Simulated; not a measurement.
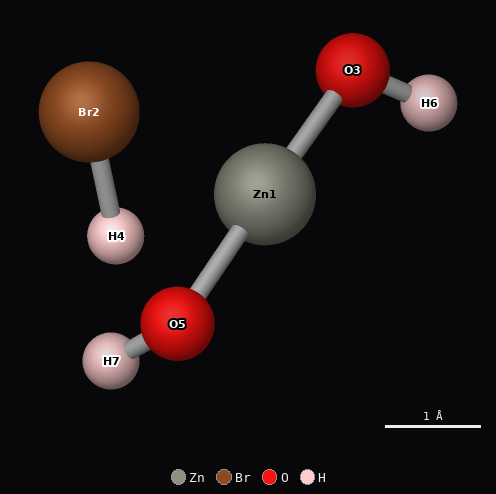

Fig. 1: The starting structure (ball-and-stick view, seen at a tilt; atoms are numbered from 1 in the order of the input). Sticks mark near contacts. Bond lengths as drawn: Br–H 1.55 Å, H–O 0.98 Å and O–Zn 1.79 to 1.84 Å.

## ZnH$_{3}$BrO$_{2}$: molecular dynamics (part 1 of 4)

System: ZnH$_{3}$BrO$_{2}$.
Method: RKS BLYP/def2-mTZVP.

It belongs to a series of runs on one base structure; here: dynamics from the highest image of the converged band. Figures and captions count atoms from 1; the log counts them from 0 in places.

## Input
```yaml
crystal:
  periodic: [false, false, false]
  atoms:
    - { symbol: Zn, position_ang: [-0.099321, -0.101555, 0.692198] }
    - { symbol: Br, position_ang: [0.485649, -0.854945, -2.553689] }
    - { symbol: O, position_ang: [-0.453496, -1.46779, 1.799623] }
    - { symbol: H, position_ang: [0.42807, 0.437891, -1.706697] }
    - { symbol: O, position_ang: [0.287664, 1.317101, -0.420687] }
    - { symbol: H, position_ang: [-0.186865, -1.268572, 2.719034] }
    - { symbol: H, position_ang: [-0.461701, 1.937873, -0.52978] }
basis:
  gaussian: { orbitals: def2-mTZVP }
hamiltonian:
  xc: blyp
md:
  timestep: 0.5
  n_steps: 200
  ensemble: nve
  temperature: 100.0
  initial_velocities: maxwell_boltzmann
  seed: 11122
```

Launch command:
```bash
dft run input.yaml --threads 4 --pin off --max-ram 5120MiB --backend cpu --events-out ev --progress --plain --runs-dir out
```

## The program's output
```
Engine: dft, aarch64-unknown-linux-gnu
Functional definition: BLYP
  parameter beta = 0.0042
  parameter a = 0.04918
  parameter b = 0.132
  parameter c = 0.2533
  parameter d = 0.349
  exchange = b88_x(beta = beta)
  correlation = lyp_c(a = a, b = b, c = c, d = d)
1180 factors; their error is unknown
mean field evaluation 1: about -122595.5618 eV, gradient 1.1e2 eV
mean field evaluation 2: about -122422.9205 eV, gradient 2.9e2 eV
mean field evaluation 4: about -122609.1335 eV, gradient 5.4e1 eV
mean field evaluation 8: about -122614.1991 eV, gradient 5.7e-1 eV
mean field evaluation 16: about -122614.1665 eV, gradient 1.7e-3 eV
mean field -122614.16646840 eV, -4505.9875068466 hartree, gradient 3.9e-5 eV, S^2 0.000000; 0 other end points of the search recorded, 0 dependent functions left out
the calculation of the forces begins
reference -122614.16680582 eV, -4505.9875192465 hartree; 42, 42 occupied and 84, 84 virtual orbitals, 1180 factors
md step     0: t =     0.00 fs  T =   100.0 K  F+E_penalty+E_count = -122614.16646840 eV  E_kin = 0.064630 eV  conserved = -122614.10183840 eV  (31 SCF iters)
these checks for a lower state are left out or cut short: starts, cluster_reference, orbital_swaps, neighbouring_geometries, increment
1180 factors; their error is unknown
mean field -122614.16641038 eV, -4505.9875047146 hartree, gradient 2.0e-5 eV, S^2 0.000000; 0 other end points of the search recorded, 0 dependent functions left out
the calculation of the forces begins
reference -122614.16674764 eV, -4505.9875171085 hartree; 42, 42 occupied and 84, 84 virtual orbitals, 1180 factors
md step     1: t =     0.50 fs  T =    99.9 K  F+E_penalty+E_count = -122614.16641038 eV  E_kin = 0.064572 eV  conserved = -122614.10183837 eV  (33 SCF iters)
[... from here on the SCF iterations and repeated set-up lines of each step are left out, up to the last step ...]
md step     2: t =     1.00 fs  T =    99.5 K  F+E_penalty+E_count = -122614.16615809 eV  E_kin = 0.064321 eV  conserved = -122614.10183727 eV  (32 SCF iters)
md step     3: t =     1.50 fs  T =    98.9 K  F+E_penalty+E_count = -122614.16573044 eV  E_kin = 0.063895 eV  conserved = -122614.10183545 eV  (32 SCF iters)
md step     4: t =     2.00 fs  T =    98.0 K  F+E_penalty+E_count = -122614.16515694 eV  E_kin = 0.063323 eV  conserved = -122614.10183366 eV  (33 SCF iters)
md step     5: t =     2.50 fs  T =    96.9 K  F+E_penalty+E_count = -122614.16446696 eV  E_kin = 0.062635 eV  conserved = -122614.10183245 eV  (32 SCF iters)
md step     6: t =     3.00 fs  T =    95.7 K  F+E_penalty+E_count = -122614.16368088 eV  E_kin = 0.061849 eV  conserved = -122614.10183204 eV  (32 SCF iters)
md step     7: t =     3.50 fs  T =    94.3 K  F+E_penalty+E_count = -122614.16280632 eV  E_kin = 0.060974 eV  conserved = -122614.10183222 eV  (33 SCF iters)
md step     8: t =     4.00 fs  T =    92.8 K  F+E_penalty+E_count = -122614.16184132 eV  E_kin = 0.060009 eV  conserved = -122614.10183247 eV  (33 SCF iters)
md step     9: t =     4.50 fs  T =    91.2 K  F+E_penalty+E_count = -122614.16078228 eV  E_kin = 0.058950 eV  conserved = -122614.10183188 eV  (33 SCF iters)
md step    10: t =     5.00 fs  T =    89.4 K  F+E_penalty+E_count = -122614.15963430 eV  E_kin = 0.057804 eV  conserved = -122614.10183062 eV  (32 SCF iters)
md step    11: t =     5.50 fs  T =    87.6 K  F+E_penalty+E_count = -122614.15841559 eV  E_kin = 0.056587 eV  conserved = -122614.10182854 eV  (34 SCF iters)
md step    12: t =     6.00 fs  T =    85.6 K  F+E_penalty+E_count = -122614.15715812 eV  E_kin = 0.055332 eV  conserved = -122614.10182592 eV  (34 SCF iters)
md step    13: t =     6.50 fs  T =    83.7 K  F+E_penalty+E_count = -122614.15590199 eV  E_kin = 0.054078 eV  conserved = -122614.10182377 eV  (34 SCF iters)
md step    14: t =     7.00 fs  T =    81.8 K  F+E_penalty+E_count = -122614.15468454 eV  E_kin = 0.052863 eV  conserved = -122614.10182199 eV  (34 SCF iters)
md step    15: t =     7.50 fs  T =    80.0 K  F+E_penalty+E_count = -122614.15353349 eV  E_kin = 0.051712 eV  conserved = -122614.10182104 eV  (33 SCF iters)
md step    16: t =     8.00 fs  T =    78.4 K  F+E_penalty+E_count = -122614.15246190 eV  E_kin = 0.050641 eV  conserved = -122614.10182107 eV  (33 SCF iters)
md step    17: t =     8.50 fs  T =    76.8 K  F+E_penalty+E_count = -122614.15146944 eV  E_kin = 0.049648 eV  conserved = -122614.10182150 eV  (34 SCF iters)
md step    18: t =     9.00 fs  T =    75.4 K  F+E_penalty+E_count = -122614.15055006 eV  E_kin = 0.048728 eV  conserved = -122614.10182174 eV  (32 SCF iters)
md step    19: t =     9.50 fs  T =    74.1 K  F+E_penalty+E_count = -122614.14970070 eV  E_kin = 0.047880 eV  conserved = -122614.10182107 eV  (34 SCF iters)
md step    20: t =    10.00 fs  T =    72.9 K  F+E_penalty+E_count = -122614.14892919 eV  E_kin = 0.047109 eV  conserved = -122614.10181993 eV  (34 SCF iters)
md step    21: t =    10.50 fs  T =    71.8 K  F+E_penalty+E_count = -122614.14825416 eV  E_kin = 0.046436 eV  conserved = -122614.10181854 eV  (33 SCF iters)
md step    22: t =    11.00 fs  T =    71.0 K  F+E_penalty+E_count = -122614.14770019 eV  E_kin = 0.045883 eV  conserved = -122614.10181714 eV  (34 SCF iters)
md step    23: t =    11.50 fs  T =    70.4 K  F+E_penalty+E_count = -122614.14728935 eV  E_kin = 0.045473 eV  conserved = -122614.10181655 eV  (35 SCF iters)
md step    24: t =    12.00 fs  T =    70.0 K  F+E_penalty+E_count = -122614.14703117 eV  E_kin = 0.045214 eV  conserved = -122614.10181703 eV  (34 SCF iters)
md step    25: t =    12.50 fs  T =    69.8 K  F+E_penalty+E_count = -122614.14691830 eV  E_kin = 0.045100 eV  conserved = -122614.10181839 eV  (33 SCF iters)
md step    26: t =    13.00 fs  T =    69.8 K  F+E_penalty+E_count = -122614.14692874 eV  E_kin = 0.045108 eV  conserved = -122614.10182025 eV  (34 SCF iters)
md step    27: t =    13.50 fs  T =    70.0 K  F+E_penalty+E_count = -122614.14703309 eV  E_kin = 0.045211 eV  conserved = -122614.10182187 eV  (34 SCF iters)
md step    28: t =    14.00 fs  T =    70.2 K  F+E_penalty+E_count = -122614.14720474 eV  E_kin = 0.045382 eV  conserved = -122614.10182288 eV  (34 SCF iters)
md step    29: t =    14.50 fs  T =    70.6 K  F+E_penalty+E_count = -122614.14742689 eV  E_kin = 0.045604 eV  conserved = -122614.10182312 eV  (34 SCF iters)
md step    30: t =    15.00 fs  T =    71.0 K  F+E_penalty+E_count = -122614.14769477 eV  E_kin = 0.045872 eV  conserved = -122614.10182290 eV  (34 SCF iters)
md step    31: t =    15.50 fs  T =    71.5 K  F+E_penalty+E_count = -122614.14801143 eV  E_kin = 0.046189 eV  conserved = -122614.10182268 eV  (34 SCF iters)
md step    32: t =    16.00 fs  T =    72.0 K  F+E_penalty+E_count = -122614.14837974 eV  E_kin = 0.046557 eV  conserved = -122614.10182297 eV  (33 SCF iters)
md step    33: t =    16.50 fs  T =    72.7 K  F+E_penalty+E_count = -122614.14879416 eV  E_kin = 0.046970 eV  conserved = -122614.10182413 eV  (34 SCF iters)
md step    34: t =    17.00 fs  T =    73.4 K  F+E_penalty+E_count = -122614.14923581 eV  E_kin = 0.047410 eV  conserved = -122614.10182610 eV  (33 SCF iters)
md step    35: t =    17.50 fs  T =    74.0 K  F+E_penalty+E_count = -122614.14967386 eV  E_kin = 0.047845 eV  conserved = -122614.10182866 eV  (33 SCF iters)
md step    36: t =    18.00 fs  T =    74.6 K  F+E_penalty+E_count = -122614.15007134 eV  E_kin = 0.048241 eV  conserved = -122614.10183074 eV  (34 SCF iters)
md step    37: t =    18.50 fs  T =    75.1 K  F+E_penalty+E_count = -122614.15039620 eV  E_kin = 0.048564 eV  conserved = -122614.10183203 eV  (32 SCF iters)
md step    38: t =    19.00 fs  T =    75.5 K  F+E_penalty+E_count = -122614.15062890 eV  E_kin = 0.048797 eV  conserved = -122614.10183234 eV  (34 SCF iters)
md step    39: t =    19.50 fs  T =    75.7 K  F+E_penalty+E_count = -122614.15076580 eV  E_kin = 0.048934 eV  conserved = -122614.10183173 eV  (33 SCF iters)
md step    40: t =    20.00 fs  T =    75.8 K  F+E_penalty+E_count = -122614.15081636 eV  E_kin = 0.048985 eV  conserved = -122614.10183088 eV  (33 SCF iters)
md step    41: t =    20.50 fs  T =    75.8 K  F+E_penalty+E_count = -122614.15079426 eV  E_kin = 0.048964 eV  conserved = -122614.10183035 eV  (33 SCF iters)
md step    42: t =    21.00 fs  T =    75.6 K  F+E_penalty+E_count = -122614.15070812 eV  E_kin = 0.048878 eV  conserved = -122614.10183054 eV  (33 SCF iters)
md step    43: t =    21.50 fs  T =    75.4 K  F+E_penalty+E_count = -122614.15055523 eV  E_kin = 0.048724 eV  conserved = -122614.10183143 eV  (34 SCF iters)
md step    44: t =    22.00 fs  T =    75.0 K  F+E_penalty+E_count = -122614.15032198 eV  E_kin = 0.048489 eV  conserved = -122614.10183282 eV  (34 SCF iters)
md step    45: t =    22.50 fs  T =    74.5 K  F+E_penalty+E_count = -122614.14998932 eV  E_kin = 0.048156 eV  conserved = -122614.10183362 eV  (34 SCF iters)
md step    46: t =    23.00 fs  T =    73.8 K  F+E_penalty+E_count = -122614.14954381 eV  E_kin = 0.047710 eV  conserved = -122614.10183367 eV  (34 SCF iters)
md step    47: t =    23.50 fs  T =    73.0 K  F+E_penalty+E_count = -122614.14898456 eV  E_kin = 0.047152 eV  conserved = -122614.10183261 eV  (34 SCF iters)
md step    48: t =    24.00 fs  T =    71.9 K  F+E_penalty+E_count = -122614.14832742 eV  E_kin = 0.046497 eV  conserved = -122614.10183068 eV  (34 SCF iters)
md step    49: t =    24.50 fs  T =    70.8 K  F+E_penalty+E_count = -122614.14760169 eV  E_kin = 0.045773 eV  conserved = -122614.10182840 eV  (33 SCF iters)
md step    50: t =    25.00 fs  T =    69.7 K  F+E_penalty+E_count = -122614.14684235 eV  E_kin = 0.045016 eV  conserved = -122614.10182642 eV  (33 SCF iters)
md step    51: t =    25.50 fs  T =    68.5 K  F+E_penalty+E_count = -122614.14608032 eV  E_kin = 0.044255 eV  conserved = -122614.10182512 eV  (33 SCF iters)
md step    52: t =    26.00 fs  T =    67.3 K  F+E_penalty+E_count = -122614.14533558 eV  E_kin = 0.043511 eV  conserved = -122614.10182466 eV  (33 SCF iters)
md step    53: t =    26.50 fs  T =    66.2 K  F+E_penalty+E_count = -122614.14461536 eV  E_kin = 0.042791 eV  conserved = -122614.10182475 eV  (33 SCF iters)
md step    54: t =    27.00 fs  T =    65.1 K  F+E_penalty+E_count = -122614.14391848 eV  E_kin = 0.042094 eV  conserved = -122614.10182472 eV  (35 SCF iters)
md step    55: t =    27.50 fs  T =    64.1 K  F+E_penalty+E_count = -122614.14324419 eV  E_kin = 0.041420 eV  conserved = -122614.10182424 eV  (35 SCF iters)
md step    56: t =    28.00 fs  T =    63.1 K  F+E_penalty+E_count = -122614.14260015 eV  E_kin = 0.040777 eV  conserved = -122614.10182305 eV  (32 SCF iters)
md step    57: t =    28.50 fs  T =    62.2 K  F+E_penalty+E_count = -122614.14200675 eV  E_kin = 0.040186 eV  conserved = -122614.10182107 eV  (35 SCF iters)
md step    58: t =    29.00 fs  T =    61.4 K  F+E_penalty+E_count = -122614.14149552 eV  E_kin = 0.039677 eV  conserved = -122614.10181887 eV  (34 SCF iters)
md step    59: t =    29.50 fs  T =    60.8 K  F+E_penalty+E_count = -122614.14110085 eV  E_kin = 0.039284 eV  conserved = -122614.10181716 eV  (34 SCF iters)
md step    60: t =    30.00 fs  T =    60.4 K  F+E_penalty+E_count = -122614.14084974 eV  E_kin = 0.039033 eV  conserved = -122614.10181642 eV  (33 SCF iters)
md step    61: t =    30.50 fs  T =    60.2 K  F+E_penalty+E_count = -122614.14075416 eV  E_kin = 0.038937 eV  conserved = -122614.10181689 eV  (33 SCF iters)
md step    62: t =    31.00 fs  T =    60.3 K  F+E_penalty+E_count = -122614.14080870 eV  E_kin = 0.038991 eV  conserved = -122614.10181801 eV  (34 SCF iters)
md step    63: t =    31.50 fs  T =    60.6 K  F+E_penalty+E_count = -122614.14099611 eV  E_kin = 0.039177 eV  conserved = -122614.10181923 eV  (33 SCF iters)
md step    64: t =    32.00 fs  T =    61.1 K  F+E_penalty+E_count = -122614.14129637 eV  E_kin = 0.039476 eV  conserved = -122614.10182011 eV  (33 SCF iters)
md step    65: t =    32.50 fs  T =    61.7 K  F+E_penalty+E_count = -122614.14169555 eV  E_kin = 0.039875 eV  conserved = -122614.10182025 eV  (32 SCF iters)
md step    66: t =    33.00 fs  T =    62.5 K  F+E_penalty+E_count = -122614.14219113 eV  E_kin = 0.040371 eV  conserved = -122614.10181973 eV  (34 SCF iters)
md step    67: t =    33.50 fs  T =    63.4 K  F+E_penalty+E_count = -122614.14279085 eV  E_kin = 0.040972 eV  conserved = -122614.10181902 eV  (34 SCF iters)
md step    68: t =    34.00 fs  T =    64.5 K  F+E_penalty+E_count = -122614.14350579 eV  E_kin = 0.041687 eV  conserved = -122614.10181876 eV  (34 SCF iters)
md step    69: t =    34.50 fs  T =    65.8 K  F+E_penalty+E_count = -122614.14434108 eV  E_kin = 0.042522 eV  conserved = -122614.10181931 eV  (34 SCF iters)
md step    70: t =    35.00 fs  T =    67.3 K  F+E_penalty+E_count = -122614.14528875 eV  E_kin = 0.043468 eV  conserved = -122614.10182090 eV  (34 SCF iters)
md step    71: t =    35.50 fs  T =    68.9 K  F+E_penalty+E_count = -122614.14632515 eV  E_kin = 0.044502 eV  conserved = -122614.10182326 eV  (33 SCF iters)
md step    72: t =    36.00 fs  T =    70.5 K  F+E_penalty+E_count = -122614.14741525 eV  E_kin = 0.045589 eV  conserved = -122614.10182585 eV  (33 SCF iters)
md step    73: t =    36.50 fs  T =    72.2 K  F+E_penalty+E_count = -122614.14852147 eV  E_kin = 0.046693 eV  conserved = -122614.10182802 eV  (34 SCF iters)
md step    74: t =    37.00 fs  T =    73.9 K  F+E_penalty+E_count = -122614.14961351 eV  E_kin = 0.047784 eV  conserved = -122614.10182937 eV  (34 SCF iters)
md step    75: t =    37.50 fs  T =    75.6 K  F+E_penalty+E_count = -122614.15067475 eV  E_kin = 0.048845 eV  conserved = -122614.10182997 eV  (34 SCF iters)
md step    76: t =    38.00 fs  T =    77.2 K  F+E_penalty+E_count = -122614.15170158 eV  E_kin = 0.049871 eV  conserved = -122614.10183016 eV  (32 SCF iters)
md step    77: t =    38.50 fs  T =    78.7 K  F+E_penalty+E_count = -122614.15269679 eV  E_kin = 0.050866 eV  conserved = -122614.10183069 eV  (33 SCF iters)
md step    78: t =    39.00 fs  T =    80.2 K  F+E_penalty+E_count = -122614.15365865 eV  E_kin = 0.051826 eV  conserved = -122614.10183225 eV  (34 SCF iters)
md step    79: t =    39.50 fs  T =    81.6 K  F+E_penalty+E_count = -122614.15457130 eV  E_kin = 0.052736 eV  conserved = -122614.10183509 eV  (33 SCF iters)
md step    80: t =    40.00 fs  T =    82.9 K  F+E_penalty+E_count = -122614.15540065 eV  E_kin = 0.053562 eV  conserved = -122614.10183895 eV  (34 SCF iters)
md step    81: t =    40.50 fs  T =    83.9 K  F+E_penalty+E_count = -122614.15609779 eV  E_kin = 0.054254 eV  conserved = -122614.10184339 eV  (34 SCF iters)
md step    82: t =    41.00 fs  T =    84.7 K  F+E_penalty+E_count = -122614.15660745 eV  E_kin = 0.054760 eV  conserved = -122614.10184765 eV  (33 SCF iters)
md step    83: t =    41.50 fs  T =    85.1 K  F+E_penalty+E_count = -122614.15687929 eV  E_kin = 0.055028 eV  conserved = -122614.10185121 eV  (33 SCF iters)
md step    84: t =    42.00 fs  T =    85.1 K  F+E_penalty+E_count = -122614.15687704 eV  E_kin = 0.055023 eV  conserved = -122614.10185383 eV  (34 SCF iters)
md step    85: t =    42.50 fs  T =    84.7 K  F+E_penalty+E_count = -122614.15658303 eV  E_kin = 0.054728 eV  conserved = -122614.10185525 eV  (34 SCF iters)
md step    86: t =    43.00 fs  T =    83.8 K  F+E_penalty+E_count = -122614.15599973 eV  E_kin = 0.054144 eV  conserved = -122614.10185557 eV  (34 SCF iters)
md step    87: t =    43.50 fs  T =    82.5 K  F+E_penalty+E_count = -122614.15514872 eV  E_kin = 0.053294 eV  conserved = -122614.10185441 eV  (33 SCF iters)
md step    88: t =    44.00 fs  T =    80.8 K  F+E_penalty+E_count = -122614.15407330 eV  E_kin = 0.052222 eV  conserved = -122614.10185179 eV  (33 SCF iters)
md step    89: t =    44.50 fs  T =    78.9 K  F+E_penalty+E_count = -122614.15284277 eV  E_kin = 0.050996 eV  conserved = -122614.10184679 eV  (34 SCF iters)
md step    90: t =    45.00 fs  T =    76.9 K  F+E_penalty+E_count = -122614.15156243 eV  E_kin = 0.049724 eV  conserved = -122614.10183878 eV  (34 SCF iters)
md step    91: t =    45.50 fs  T =    75.1 K  F+E_penalty+E_count = -122614.15038148 eV  E_kin = 0.048554 eV  conserved = -122614.10182761 eV  (34 SCF iters)
md step    92: t =    46.00 fs  T =    73.8 K  F+E_penalty+E_count = -122614.14949369 eV  E_kin = 0.047680 eV  conserved = -122614.10181403 eV  (34 SCF iters)
md step    93: t =    46.50 fs  T =    73.2 K  F+E_penalty+E_count = -122614.14912390 eV  E_kin = 0.047324 eV  conserved = -122614.10179983 eV  (34 SCF iters)
md step    94: t =    47.00 fs  T =    73.8 K  F+E_penalty+E_count = -122614.14949874 eV  E_kin = 0.047711 eV  conserved = -122614.10178824 eV  (34 SCF iters)
md step    95: t =    47.50 fs  T =    75.8 K  F+E_penalty+E_count = -122614.15080254 eV  E_kin = 0.049021 eV  conserved = -122614.10178201 eV  (32 SCF iters)
md step    96: t =    48.00 fs  T =    79.5 K  F+E_penalty+E_count = -122614.15313317 eV  E_kin = 0.051350 eV  conserved = -122614.10178334 eV  (34 SCF iters)
md step    97: t =    48.50 fs  T =    84.6 K  F+E_penalty+E_count = -122614.15646863 eV  E_kin = 0.054676 eV  conserved = -122614.10179291 eV  (33 SCF iters)
md step    98: t =    49.00 fs  T =    91.1 K  F+E_penalty+E_count = -122614.16065762 eV  E_kin = 0.058848 eV  conserved = -122614.10180950 eV  (35 SCF iters)
md step    99: t =    49.50 fs  T =    98.4 K  F+E_penalty+E_count = -122614.16543871 eV  E_kin = 0.063608 eV  conserved = -122614.10183024 eV  (34 SCF iters)
md step   100: t =    50.00 fs  T =   106.2 K  F+E_penalty+E_count = -122614.17048376 eV  E_kin = 0.068632 eV  conserved = -122614.10185154 eV  (34 SCF iters)
md step   101: t =    50.50 fs  T =   113.9 K  F+E_penalty+E_count = -122614.17545308 eV  E_kin = 0.073583 eV  conserved = -122614.10187039 eV  (34 SCF iters)
md step   102: t =    51.00 fs  T =   120.9 K  F+E_penalty+E_count = -122614.18004572 eV  E_kin = 0.078162 eV  conserved = -122614.10188399 eV  (33 SCF iters)
md step   103: t =    51.50 fs  T =   127.1 K  F+E_penalty+E_count = -122614.18403715 eV  E_kin = 0.082145 eV  conserved = -122614.10189167 eV  (34 SCF iters)
md step   104: t =    52.00 fs  T =   132.1 K  F+E_penalty+E_count = -122614.18729334 eV  E_kin = 0.085400 eV  conserved = -122614.10189381 eV  (33 SCF iters)
md step   105: t =    52.50 fs  T =   136.0 K  F+E_penalty+E_count = -122614.18976649 eV  E_kin = 0.087875 eV  conserved = -122614.10189150 eV  (34 SCF iters)
md step   106: t =    53.00 fs  T =   138.6 K  F+E_penalty+E_count = -122614.19147836 eV  E_kin = 0.089592 eV  conserved = -122614.10188621 eV  (33 SCF iters)
md step   107: t =    53.50 fs  T =   140.2 K  F+E_penalty+E_count = -122614.19249907 eV  E_kin = 0.090620 eV  conserved = -122614.10187912 eV  (34 SCF iters)
```

Cost: the BLYP/def2-mTZVP dynamics run behind this (7 atoms in its input) needed 7.5 min of wall time on 4 threads of Arm Neoverse N1, with a peak memory of 0.18 GiB. The host was shared, so the time is rough. The program was a development build.
